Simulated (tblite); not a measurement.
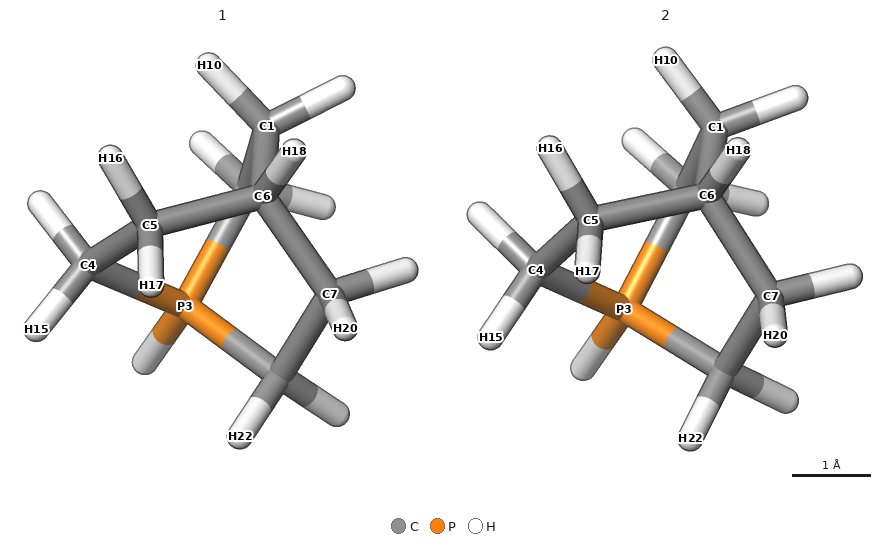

Two geometries of C7H14P (charge +1), drawn at one scale. One is the start of a relaxation, the other its converged end. A stick model, seen at a tilt.

All numbers below come from tblite 0.8.0, GFN2-xTB geometry optimisation, gas phase. 

**Which of the two is the end point?**

Structure 1 is the relaxed one. The energy falls by 0.249 eV in 43 geometry steps. The atom that moves furthest after the best rigid fit is an H atom (0.21 Å). By element the largest moves are H 0.21 Å, C 0.10 Å, P 0.09 Å. Some distances before and after: C–P 2.815 → 2.692 Å, H–P 1.425 → 1.381 Å, C–C 1.522 → 1.547 Å, C–P 1.788 → 1.804 Å. Bond angles that change, for instance: P–C–C 112.4° → 105.1°, C–C–P 111.5° → 105.2°, C–P–C 100.2° → 105.1°.

Time and hardware: the GFN2-xTB geometry optimisation behind this (22 atoms in its input) took 0.27 s of wall time on one thread of Arm Neoverse V2, with a peak memory of 0.18 GiB. The host was shared with other jobs.
